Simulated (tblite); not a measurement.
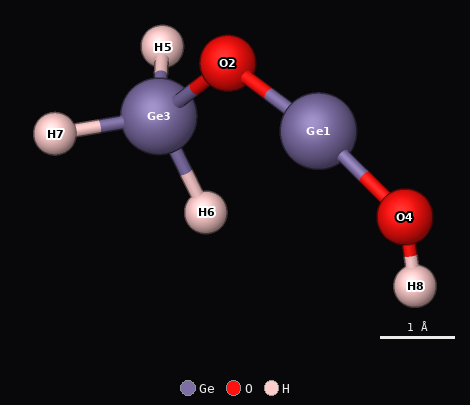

Fig. 1: The input geometry (ball-and-stick view, seen at a tilt; atoms are numbered from 1 in the order of the input). Sticks mark near contacts.

## Ge2H4O2: geometry relaxation

System: Ge2H4O2, multiplicity 3, SMILES [OH][Ge][O][GeH3].
Method: GFN2-xTB geometry optimisation, gas phase (tblite 0.8.0).

**Input**
```
{"job": {"kind": "relax", "xc": "GFN2-xTB", "basis": "xTB"}, "charge": 0, "multiplicity": 3}
Ge     0.367316    -1.616517     0.188069
O      0.097883     0.112493    -0.502690
Ge    -1.151639     1.309427     0.095666
O      0.331161    -3.257146     1.046193
H     -1.858000     1.935674    -1.098054
H     -2.197588     0.585054     0.927309
H     -0.518091     2.378974     0.908467
H     -0.271509    -3.513482     1.777891
```

The first line tells a small driver script what to run in tblite; the rest is the geometry in Å.

Command:
```bash
OMP_NUM_THREADS=1 python <driver script> task.json out
```

**Output**
```
step      E/eV     max force
  0    -379.00554    2.036
  1    -379.11729    1.691
  2    -379.28186    1.266
  3    -379.33789    1.080
  4    -379.36662    0.666
  5    -379.38906    0.343
  6    -379.39723    0.312
  7    -379.42044    0.475
  8    -379.43800    0.478
  9    -379.46400    0.496
 10    -379.48506    0.564
 11    -379.50903    0.619
 12    -379.53807    0.578
 13    -379.56729    0.535
 14    -379.58190    0.382
 15    -379.59460    0.362
 16    -379.61322    0.503
 17    -379.63425    0.799
 18    -379.64361    0.886
 19    -379.67668    0.534
 20    -379.68978    0.284
 21    -379.69991    0.286
 22    -379.70755    0.351
 23    -379.72333    0.510
 24    -379.74062    0.634
 25    -379.76150    0.574
 26    -379.77383    0.247
 27    -379.77621    0.166
 28    -379.77726    0.124
 29    -379.77894    0.150
 30    -379.78071    0.175
 31    -379.78294    0.191
 32    -379.78436    0.155
 33    -379.78528    0.078
 34    -379.78589    0.094
 35    -379.78678    0.142
 36    -379.78783    0.161
 37    -379.78891    0.138
 38    -379.79013    0.109
 39    -379.79174    0.144
 40    -379.79347    0.149
 41    -379.79498    0.164
 42    -379.79633    0.133
 43    -379.79749    0.168
 44    -379.79762    0.186
 45    -379.79868    0.105
 46    -379.79896    0.074
 47    -379.79934    0.045
 48    -379.79970    0.057
 49    -379.80016    0.042
 50    -379.80045    0.085
 51    -379.80057    0.047
 52    -379.80082    0.054
 53    -379.80176    0.143
 54    -379.80306    0.178
 55    -379.80469    0.100
 56    -379.80544    0.066
 57    -379.80596    0.072
 58    -379.80654    0.137
 59    -379.80716    0.165
 60    -379.80806    0.185
 61    -379.80891    0.099
 62    -379.80946    0.172
 63    -379.80999    0.071
 64    -379.81027    0.063
 65    -379.81055    0.036
 66    -379.81065    0.025
 67    -379.81074    0.028
 68    -379.81081    0.044
 69    -379.81091    0.045
 70    -379.81113    0.059
 71    -379.81144    0.053
 72    -379.81180    0.050
 73    -379.81206    0.043
 74    -379.81226    0.066
 75    -379.81288    0.103
 76    -379.81389    0.119
 77    -379.81537    0.110
 78    -379.81617    0.066
 79    -379.81653    0.037
 80    -379.81671    0.032
 81    -379.81686    0.034
 82    -379.81711    0.050
 83    -379.81747    0.051
 84    -379.81777    0.036
 85    -379.81797    0.037
 86    -379.81810    0.032
 87    -379.81825    0.030
 88    -379.81836    0.033
 89    -379.81852    0.034
 90    -379.81877    0.031
 91    -379.81903    0.038
 92    -379.81937    0.045
 93    -379.81984    0.068
 94    -379.82051    0.077
 95    -379.82161    0.156
 96    -379.82290    0.129
 97    -379.82573    0.225
 98    -379.82938    0.244
 99    -379.83145    0.185
100    -379.82863    0.497
101    -379.83433    0.122
102    -379.83552    0.092
103    -379.83686    0.059
104    -379.83777    0.120
105    -379.83874    0.140
106    -379.83995    0.120
107    -379.84047    0.122
108    -379.84114    0.095
109    -379.84158    0.187
110    -379.84250    0.105
111    -379.84351    0.153
112    -379.84443    0.352
113    -379.84588    0.150
114    -379.84759    0.069
115    -379.84660    0.431
116    -379.84935    0.068
117    -379.85017    0.065
118    -379.84899    0.531
119    -379.85202    0.058
120    -379.85292    0.051
121    -379.85030    0.576
122    -379.85406    0.033
123    -379.85470    0.045
124    -379.85203    0.553
125    -379.85560    0.031
126    -379.85607    0.047
127    -379.85539    0.371
128    -379.85683    0.047
129    -379.85714    0.058
130    -379.85723    0.249
131    -379.85787    0.058
132    -379.85815    0.049
133    -379.85880    0.177
134    -379.85947    0.015
135    -379.85992    0.025
136    -379.85784    0.355
137    -379.86027    0.046
138    -379.86044    0.042
139    -379.85998    0.195
140    -379.86065    0.022
141    -379.86072    0.016
142    -379.86079    0.033
143    -379.86082    0.018
144    -379.86088    0.018
145    -379.86091    0.021
146    -379.86092    0.011
147    -379.86092    0.005
```

**Trajectory as extended XYZ (Å, eV, eV/Å), 26 frames, from step=0 to step=147**
```
8
Properties=species:S:1:pos:R:3:forces:R:3 step=0 energy=-379.00554
Ge    0.3673   -1.6165    0.1881   -0.0920   0.1620   0.6690
O     0.0979    0.1125   -0.5027   -0.9950   1.7460  -0.3250
Ge   -1.1516    1.3094    0.0957    0.0300  -0.5450  -0.4370
O     0.3312   -3.2571    1.0462   -0.3460  -1.6570   0.7750
H    -1.8580    1.9357   -1.0981    0.2970  -0.2660   0.0270
H    -2.1976    0.5851    0.9273    0.2290   0.0210  -0.1150
H    -0.5181    2.3790    0.9085    0.3000   0.0380   0.1260
H    -0.2715   -3.5135    1.7779    0.5760   0.5000  -0.7210
8
Properties=species:S:1:pos:R:3:forces:R:3 step=6 energy=-379.39723
Ge    0.3808   -1.6183    0.3105    0.2330  -0.0160   0.1990
O    -0.0050    0.2744   -0.5790   -0.2580  -0.1150   0.0230
Ge   -1.1636    1.3325    0.0974    0.0410  -0.1490  -0.1880
O     0.3416   -3.4157    1.0294   -0.2390   0.1510  -0.0610
H    -1.8284    1.9020   -1.1184   -0.0280   0.0470  -0.0880
H    -2.1778    0.5813    0.9118   -0.0550   0.0080  -0.0150
H    -0.4894    2.3643    0.9146    0.1330   0.2110   0.1870
H    -0.2586   -3.4861    1.7766    0.1730  -0.1370  -0.0570
8
Properties=species:S:1:pos:R:3:forces:R:3 step=12 energy=-379.53807
Ge    0.5945   -1.5817    0.4665    0.2190   0.1350   0.0550
O    -0.1651    0.1563   -0.5874    0.2220  -0.2150  -0.1050
Ge   -1.1469    1.3358    0.0807   -0.3780   0.3140   0.3050
O     0.1862   -3.3434    0.9229   -0.3010  -0.2250   0.3310
H    -1.8283    1.9328   -1.1659    0.2430  -0.0950   0.2200
H    -2.2115    0.6222    0.8835   -0.0880   0.1680   0.0290
H    -0.4596    2.4085    0.9507   -0.1130  -0.3490  -0.3720
H    -0.1697   -3.5960    1.7918    0.1950   0.2660  -0.4640
8
Properties=species:S:1:pos:R:3:forces:R:3 step=18 energy=-379.64361
Ge    0.8388   -1.5165    0.5619   -0.3510  -0.0180  -0.1520
O    -0.2206   -0.0263   -0.4935   -0.3090   0.2640   0.4490
Ge   -1.2344    1.2517    0.0994    0.6210  -0.5140   0.3670
O     0.0056   -3.2111    0.8097    0.1220   0.0370   0.6140
H    -1.7058    1.9317   -1.1234   -0.1410   0.0350  -0.5510
H    -2.3640    0.7337    0.9404    0.0390   0.0090  -0.0170
H    -0.4359    2.3219    0.8269   -0.0130  -0.2120   0.0280
H    -0.0842   -3.5506    1.7215    0.0320   0.3980  -0.7390
8
Properties=species:S:1:pos:R:3:forces:R:3 step=24 energy=-379.74062
Ge    0.8537   -1.4840    0.5427   -0.0140   0.1420  -0.0780
O    -0.2718   -0.1097   -0.3678   -0.0180  -0.0590   0.0320
Ge   -1.2232    1.1986    0.1592   -0.2900   0.0460  -0.5620
O    -0.0206   -3.0995    0.7503    0.0400  -0.0470   0.1300
H    -1.6549    1.8480   -1.1878    0.1190  -0.3440   0.3310
H    -2.4112    0.7668    0.9698    0.0490   0.0200   0.0220
H    -0.3981    2.2381    0.8231    0.1950   0.1710   0.2680
H    -0.0744   -3.4239    1.6533   -0.0820   0.0720  -0.1440
8
Properties=species:S:1:pos:R:3:forces:R:3 step=30 energy=-379.78071
Ge    0.8482   -1.4382    0.5143    0.0750  -0.0190   0.0160
O    -0.3082   -0.1477   -0.3236    0.0490  -0.1030  -0.1080
Ge   -1.2325    1.2036    0.1487   -0.0930   0.0610   0.1350
O    -0.0081   -3.0589    0.7195    0.0440  -0.0190   0.0940
H    -1.6214    1.7398   -1.1993   -0.0150  -0.0060  -0.0480
H    -2.4104    0.7874    0.9853    0.0340   0.0480   0.0030
H    -0.3689    2.2039    0.8697   -0.0220   0.0030   0.0070
H    -0.0992   -3.3554    1.6283   -0.0720   0.0360  -0.0990
8
Properties=species:S:1:pos:R:3:forces:R:3 step=36 energy=-379.78783
Ge    0.8707   -1.4326    0.5057    0.0160  -0.0120   0.0220
O    -0.3069   -0.1544   -0.3524   -0.0220   0.0290   0.0680
Ge   -1.2337    1.1941    0.1578    0.0440  -0.0020  -0.0110
O     0.0316   -3.0542    0.7222    0.0510   0.0070  -0.1520
H    -1.6227    1.7055   -1.2034   -0.0280   0.0260   0.0200
H    -2.4096    0.8101    1.0102    0.0110  -0.0360  -0.0060
H    -0.3757    2.1993    0.8852   -0.0080  -0.0310  -0.0570
H    -0.1541   -3.3332    1.6175   -0.0650   0.0190   0.1170
8
Properties=species:S:1:pos:R:3:forces:R:3 step=42 energy=-379.79633
Ge    0.9116   -1.4402    0.5109   -0.0060   0.0730  -0.0070
O    -0.3108   -0.1742   -0.3166    0.0050  -0.0220  -0.0130
Ge   -1.2362    1.1816    0.1601    0.0340  -0.0450  -0.0200
O     0.0825   -3.0595    0.7041   -0.0250  -0.0510   0.1200
H    -1.6457    1.6961   -1.1909   -0.0130   0.0000  -0.0260
H    -2.3994    0.8035    1.0243   -0.0410  -0.0400   0.0420
H    -0.3695    2.1840    0.8598    0.0500   0.0740   0.0220
H    -0.2329   -3.2568    1.5911   -0.0040   0.0100  -0.1170
8
Properties=species:S:1:pos:R:3:forces:R:3 step=48 energy=-379.79970
Ge    0.9268   -1.4330    0.5121   -0.0160   0.0190   0.0290
O    -0.3119   -0.1822   -0.3174    0.0240  -0.0280  -0.0230
Ge   -1.2302    1.1734    0.1630   -0.0460   0.0170   0.0290
O     0.1224   -3.0682    0.7123   -0.0010   0.0130  -0.0090
H    -1.6611    1.6806   -1.1880    0.0050  -0.0070   0.0090
H    -2.3915    0.7935    1.0415    0.0350  -0.0130  -0.0030
H    -0.3628    2.1898    0.8548    0.0090   0.0090  -0.0230
H    -0.2921   -3.2195    1.5645   -0.0090  -0.0100  -0.0090
8
Properties=species:S:1:pos:R:3:forces:R:3 step=54 energy=-379.80306
Ge    0.9174   -1.4043    0.5655   -0.0080   0.0060   0.0320
O    -0.3045   -0.1852   -0.3364    0.0190   0.0350   0.0180
Ge   -1.2268    1.1633    0.1675    0.0850   0.0320  -0.0540
O     0.1467   -3.0594    0.7166    0.0710   0.0310  -0.1600
H    -1.6799    1.6698   -1.1746   -0.0370  -0.0150  -0.0150
H    -2.3541    0.7569    1.0661   -0.0240   0.0000   0.0500
H    -0.3521    2.2064    0.8175   -0.0240  -0.0590  -0.0060
H    -0.3470   -3.2130    1.5208   -0.0820  -0.0290   0.1350
8
Properties=species:S:1:pos:R:3:forces:R:3 step=60 energy=-379.80806
Ge    0.8930   -1.3626    0.6537    0.0020  -0.0020  -0.0100
O    -0.2729   -0.1759   -0.3522    0.0160   0.0180   0.0150
Ge   -1.2168    1.1564    0.1562   -0.0400  -0.0640   0.0180
O     0.1498   -3.0346    0.6980   -0.0960  -0.0170   0.1580
H    -1.7201    1.6432   -1.1762   -0.0240  -0.0210   0.0110
H    -2.3047    0.7296    1.1051    0.0310   0.0330  -0.0450
H    -0.3393    2.2001    0.7837    0.0270   0.0400   0.0120
H    -0.3894   -3.2216    1.4746    0.0840   0.0130  -0.1600
8
Properties=species:S:1:pos:R:3:forces:R:3 step=66 energy=-379.81065
Ge    0.8868   -1.3319    0.7164    0.0030  -0.0100   0.0040
O    -0.2473   -0.1748   -0.3590    0.0140  -0.0070   0.0060
Ge   -1.2060    1.1411    0.1580    0.0000   0.0080   0.0030
O     0.1747   -3.0151    0.7067    0.0030  -0.0060  -0.0220
H    -1.7646    1.6028   -1.1620   -0.0040  -0.0170   0.0060
H    -2.2602    0.7076    1.1352   -0.0020   0.0120  -0.0030
H    -0.3239    2.2067    0.7460   -0.0080   0.0240  -0.0030
H    -0.4600   -3.2020    1.4016   -0.0060  -0.0050   0.0090
8
Properties=species:S:1:pos:R:3:forces:R:3 step=72 energy=-379.81180
Ge    0.8897   -1.3376    0.7433    0.0110  -0.0050  -0.0180
O    -0.2236   -0.1707   -0.3419   -0.0120   0.0300   0.0340
Ge   -1.1956    1.1419    0.1622    0.0010   0.0120   0.0010
O     0.1700   -3.0172    0.6901    0.0220   0.0160  -0.0120
H    -1.7850    1.5646   -1.1550    0.0170   0.0010  -0.0400
H    -2.2506    0.7201    1.1417    0.0020  -0.0160   0.0370
H    -0.3306    2.2348    0.7271   -0.0090  -0.0020  -0.0170
H    -0.4749   -3.2015    1.3753   -0.0310  -0.0360   0.0160
8
Properties=species:S:1:pos:R:3:forces:R:3 step=78 energy=-379.81617
Ge    0.9172   -1.3800    0.7686   -0.0150  -0.0080   0.0160
O    -0.1709   -0.1282   -0.2331    0.0010  -0.0240  -0.0070
Ge   -1.1936    1.1706    0.1839   -0.0410   0.0140  -0.0400
O     0.1328   -3.0278    0.6297   -0.0160  -0.0300   0.0360
H    -1.7808    1.4471   -1.1794    0.0200  -0.0040   0.0420
H    -2.2421    0.7669    1.1856    0.0350   0.0370  -0.0050
H    -0.3776    2.3412    0.6582   -0.0240  -0.0050   0.0060
H    -0.4856   -3.2553    1.3293    0.0390   0.0200  -0.0490
8
Properties=species:S:1:pos:R:3:forces:R:3 step=84 energy=-379.81777
Ge    0.9158   -1.3860    0.8428   -0.0010   0.0060   0.0070
O    -0.1264   -0.1146   -0.1733   -0.0130  -0.0100   0.0050
Ge   -1.1821    1.1746    0.1907   -0.0040  -0.0080   0.0130
O     0.1434   -3.0265    0.5979   -0.0010  -0.0200   0.0200
H    -1.8073    1.3378   -1.1669   -0.0090   0.0170  -0.0300
H    -2.1923    0.7987    1.2383   -0.0030   0.0170   0.0110
H    -0.4070    2.3991    0.5833    0.0110   0.0060  -0.0020
H    -0.5446   -3.2487    1.2300    0.0210  -0.0080  -0.0250
8
Properties=species:S:1:pos:R:3:forces:R:3 step=90 energy=-379.81877
Ge    0.9112   -1.3817    0.8395   -0.0180  -0.0020  -0.0040
O    -0.1518   -0.1303   -0.1906   -0.0120   0.0080   0.0180
Ge   -1.1876    1.1732    0.1845    0.0170   0.0050   0.0090
O     0.1667   -3.0414    0.6168    0.0140   0.0180   0.0030
H    -1.8065    1.3730   -1.1732   -0.0040   0.0000   0.0020
H    -2.1927    0.8037    1.2383   -0.0230   0.0060  -0.0020
H    -0.3995    2.3861    0.5955    0.0180  -0.0160  -0.0190
H    -0.5403   -3.2481    1.2321    0.0080  -0.0200  -0.0070
8
Properties=species:S:1:pos:R:3:forces:R:3 step=96 energy=-379.82290
Ge    0.8609   -1.3721    0.9881   -0.0140   0.0110  -0.0160
O    -0.2335   -0.1814   -0.0587    0.0400   0.0710   0.0000
Ge   -1.2017    1.1992    0.1933    0.0080  -0.0600  -0.0620
O     0.2548   -3.0429    0.5692   -0.0200  -0.0510   0.0450
H    -1.8149    1.2801   -1.1872   -0.0020   0.0180   0.1280
H    -2.1856    0.9468    1.3025   -0.0450   0.0620  -0.0410
H    -0.3504    2.4080    0.4780   -0.0040  -0.0230  -0.0230
H    -0.5302   -3.3033    1.0577    0.0360  -0.0290  -0.0310
8
Properties=species:S:1:pos:R:3:forces:R:3 step=102 energy=-379.83552
Ge    0.7716   -1.3852    1.0884   -0.0220  -0.0870  -0.0210
O    -0.3023   -0.1862    0.0211   -0.0050  -0.0220   0.0370
Ge   -1.2132    1.2393    0.1937    0.0260   0.0230   0.0150
O     0.3395   -3.0872    0.5451    0.0310   0.0590   0.0240
H    -1.8300    1.2652   -1.1760   -0.0330   0.0200  -0.0290
H    -2.2374    1.1390    1.2919    0.0050  -0.0090  -0.0100
H    -0.2963    2.4117    0.4039   -0.0050   0.0130  -0.0100
H    -0.4324   -3.4621    0.9748    0.0030   0.0020  -0.0060
8
Properties=species:S:1:pos:R:3:forces:R:3 step=108 energy=-379.84114
Ge    0.6800   -1.4205    1.2158   -0.0160  -0.0180  -0.0140
O    -0.4399   -0.2337    0.1722    0.0100  -0.0050  -0.0320
Ge   -1.2211    1.2722    0.1935   -0.0210   0.0020   0.0110
O     0.4392   -3.0934    0.5019   -0.0600  -0.0010   0.0750
H    -1.8481    1.2464   -1.1755    0.0080  -0.0230  -0.0130
H    -2.2614    1.3358    1.2764   -0.0070   0.0100   0.0340
H    -0.2251    2.3910    0.3087    0.0200   0.0110  -0.0020
H    -0.3241   -3.5633    0.8498    0.0650   0.0250  -0.0580
8
Properties=species:S:1:pos:R:3:forces:R:3 step=114 energy=-379.84759
Ge    0.5194   -1.4471    1.3781    0.0020   0.0110  -0.0120
O    -0.5922   -0.2830    0.2963    0.0180  -0.0250   0.0260
Ge   -1.2271    1.2848    0.1971    0.0190   0.0180  -0.0060
O     0.5533   -3.0483    0.4872   -0.0340   0.0160   0.0580
H    -1.8731    1.1656   -1.1574   -0.0320   0.0190  -0.0090
H    -2.2318    1.5422    1.2879    0.0020  -0.0150  -0.0020
H    -0.1324    2.3161    0.1970    0.0020   0.0040  -0.0080
H    -0.2165   -3.5958    0.6564    0.0230  -0.0290  -0.0460
8
Properties=species:S:1:pos:R:3:forces:R:3 step=120 energy=-379.85292
Ge    0.3957   -1.4677    1.4669   -0.0130  -0.0110  -0.0130
O    -0.6779   -0.3106    0.3364   -0.0080   0.0190   0.0170
Ge   -1.2211    1.2903    0.1904   -0.0030  -0.0180  -0.0470
O     0.6126   -3.0194    0.5179   -0.0220  -0.0100   0.0180
H    -1.9103    1.1772   -1.1477   -0.0010  -0.0030   0.0320
H    -2.1936    1.6303    1.2874    0.0070  -0.0080   0.0000
H    -0.0740    2.2593    0.1332    0.0120   0.0110   0.0040
H    -0.1317   -3.6249    0.5583    0.0280   0.0210  -0.0120
8
Properties=species:S:1:pos:R:3:forces:R:3 step=126 energy=-379.85607
Ge    0.2928   -1.4920    1.5319   -0.0070  -0.0160  -0.0080
O    -0.7392   -0.3289    0.3730   -0.0090   0.0260   0.0060
Ge   -1.2124    1.2911    0.1821    0.0050  -0.0110   0.0120
O     0.6539   -2.9907    0.5416   -0.0260  -0.0170   0.0010
H    -1.9428    1.1613   -1.1302    0.0020   0.0010   0.0040
H    -2.1513    1.6945    1.2887    0.0120  -0.0020  -0.0140
H    -0.0308    2.2168    0.0825   -0.0100  -0.0140  -0.0040
H    -0.0708   -3.6175    0.4733    0.0330   0.0340   0.0030
8
Properties=species:S:1:pos:R:3:forces:R:3 step=132 energy=-379.85815
Ge    0.1855   -1.5224    1.5891    0.0090  -0.0200  -0.0020
O    -0.8069   -0.3479    0.4133   -0.0120   0.0360  -0.0080
Ge   -1.2041    1.2883    0.1767    0.0180  -0.0180   0.0420
O     0.6925   -2.9549    0.5637   -0.0330  -0.0140  -0.0040
H    -1.9699    1.1478   -1.1118   -0.0050   0.0020  -0.0270
H    -2.1082    1.7583    1.2851    0.0090   0.0080  -0.0080
H     0.0119    2.1628    0.0325   -0.0200  -0.0260  -0.0020
H    -0.0012   -3.5974    0.3942    0.0330   0.0330   0.0090
8
Properties=species:S:1:pos:R:3:forces:R:3 step=138 energy=-379.86044
Ge    0.0498   -1.5670    1.6513    0.0020   0.0100  -0.0030
O    -0.9219   -0.3786    0.4663   -0.0100   0.0070   0.0030
Ge   -1.2002    1.2735    0.1765    0.0100  -0.0050   0.0030
O     0.7411   -2.8885    0.5875    0.0220   0.0280   0.0110
H    -1.9917    1.1472   -1.1009    0.0000  -0.0050  -0.0030
H    -2.0567    1.8487    1.2721    0.0070   0.0020  -0.0040
H     0.0714    2.0507   -0.0182   -0.0090  -0.0060   0.0080
H     0.1077   -3.5516    0.3082   -0.0220  -0.0320  -0.0150
8
Properties=species:S:1:pos:R:3:forces:R:3 step=144 energy=-379.86088
Ge   -0.0019   -1.5819    1.6715   -0.0040   0.0120  -0.0040
O    -0.9805   -0.3926    0.4925   -0.0040   0.0000   0.0060
Ge   -1.1997    1.2641    0.1769    0.0020  -0.0050  -0.0020
O     0.7588   -2.8509    0.5917    0.0110   0.0070   0.0040
H    -1.9951    1.1434   -1.0991    0.0010  -0.0020   0.0000
H    -2.0360    1.8881    1.2608    0.0030  -0.0010   0.0000
H     0.0974    1.9923   -0.0291    0.0000   0.0030   0.0030
H     0.1565   -3.5280    0.2777   -0.0080  -0.0140  -0.0070
8
Properties=species:S:1:pos:R:3:forces:R:3 step=147 energy=-379.86092
Ge   -0.0077   -1.5820    1.6718   -0.0010   0.0020   0.0010
O    -0.9911   -0.3943    0.4983   -0.0010   0.0010   0.0000
Ge   -1.1999    1.2629    0.1768    0.0010   0.0000   0.0020
O     0.7611   -2.8457    0.5908    0.0040   0.0010  -0.0010
H    -1.9938    1.1412   -1.0997   -0.0010   0.0000  -0.0030
H    -2.0339    1.8944    1.2577    0.0000   0.0000   0.0020
H     0.1009    1.9850   -0.0278    0.0010   0.0000   0.0000
H     0.1640   -3.5270    0.2750   -0.0030  -0.0040  -0.0010
```

**Key numbers**

- outcome: converged
- total energy: −379.8609 eV
- hardware: 1 CPU thread, shared host
- wall time: 3.6 s
- peak memory: 0.18 GiB

Hardware: one thread of Arm Neoverse N1. The machine was shared with other jobs.
